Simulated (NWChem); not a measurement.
## CH$_{3}$GeN: energy and gradient calculation

The run: energy and gradient calculation of CH$_{3}$GeN (Ge(CN)H3). Method and program: B3LYP/6-31G*, RKS (NWChem 7.3.0).

The geometry comes from this level: GFN2-xTB.

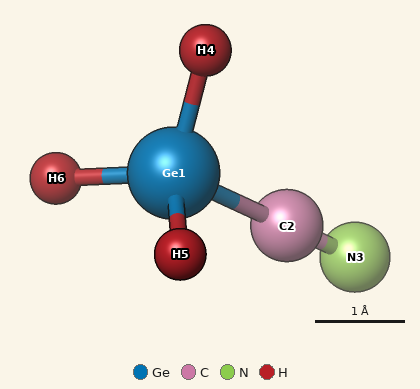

Figure 1. The input geometry (ball-and-stick view, seen at a tilt; atoms are numbered from 1 in the order of the input). Sticks mark near contacts.

### The input
```python
from ase import Atoms
from ase.calculators.nwchem import NWChem

molecule = Atoms(['Ge', 'C', 'N', 'H', 'H', 'H'], positions=[
    [-0.004750, 0.004280, -0.604420],
    [0.010800, -0.010250, 1.301570],
    [0.019380, -0.016370, 2.446100],
    [1.412800, 0.016560, -1.060080],
    [-0.727080, 1.233700, -1.031770],
    [-0.711150, -1.227930, -1.051400],
])

calc = NWChem(
    label='input',
    theory='dft',
    memory='2200 mb',
    basis='6-31G*',
    dft={'xc': 'b3lyp', 'mult': '1', 'grid': 'xfine', 'convergence': 'energy 1e-08', 'iterations': '100', 'mulliken': None},
)
molecule.calc = calc

forces = molecule.get_forces()
e = molecule.get_potential_energy()
print(f"E = {e:.6f} eV")
print("forces (eV/A):")
for s, f in zip(molecule.symbols, forces):
    print(f"{s:2s} {f[0]:10.5f} {f[1]:10.5f} {f[2]:10.5f}")
print("dipole (e A):", molecule.get_dipole_moment().round(4))
```

### File input.nwi
```
title "input"

permanent_dir input

scratch_dir input

start input

geometry units angstrom nocenter noautosym noautoz
  Ge -4.7499999999999999e-03 4.2800000000000000e-03 -6.0441999999999996e-01
  C  1.0800000000000001e-02 -1.0250000000000000e-02 1.3015699999999999e+00
  N  1.9380000000000001e-02 -1.6369999999999999e-02 2.4460999999999999e+00
  H  1.4128000000000001e+00 1.6559999999999998e-02 -1.0600799999999999e+00
  H  -7.2707999999999995e-01 1.2337000000000000e+00 -1.0317700000000001e+00
  H  -7.1114999999999995e-01 -1.2279300000000000e+00 -1.0513999999999999e+00
end

memory 2200 mb

basis noprint
   * library 6-31G*
end

dft
  xc b3lyp
  mult 1
  grid xfine
  convergence energy 1e-08
  iterations 100
  mulliken
end

task dft gradient
```

Machine: 1 thread of Intel Xeon (Granite Rapids), 16 GiB of memory available, shared host.

Launched with:
```bash
export ASE_NWCHEM_COMMAND="nwchem PREFIX.nwi > PREFIX.nwo"
python run.py
```

### Output
```
E = -59086.755657 eV
forces (eV/A):
Ge    0.00689   -0.01229    0.32715
C    -0.01378    0.01394   -1.90066
N     0.01820   -0.01553    2.33976
H     0.85062    0.00818   -0.26076
H    -0.43740    0.74541   -0.24837
H    -0.42449   -0.73971   -0.25711
dipole (e A): [-0.006   0.0053 -0.7727]
```

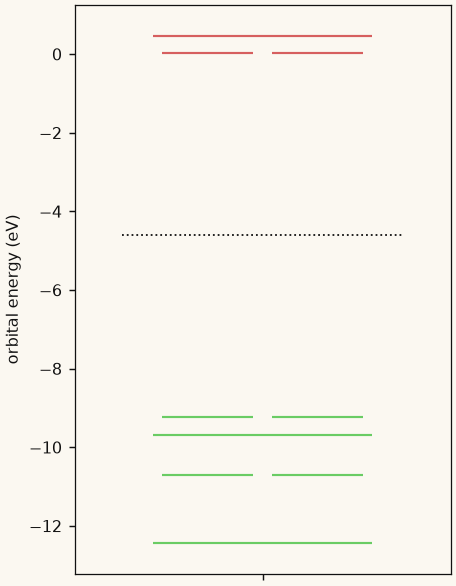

Figure 2. Orbital energies near the frontier; the dotted line parts filled from empty levels, and levels within 0.02 eV of each other stand side by side. Highest filled −9.24 eV, lowest empty 0.04 eV, 9.28 eV apart.

### Summary

- outcome: converged
- total energy: −2171.398238 hartree
- basis functions: 71
- largest force: 2.340 eV/Å
- HOMO: −9.24 eV
- LUMO: 0.04 eV
- dipole moment: 3.71 D
- wall time: 20 s
- peak memory: 0.13 GiB
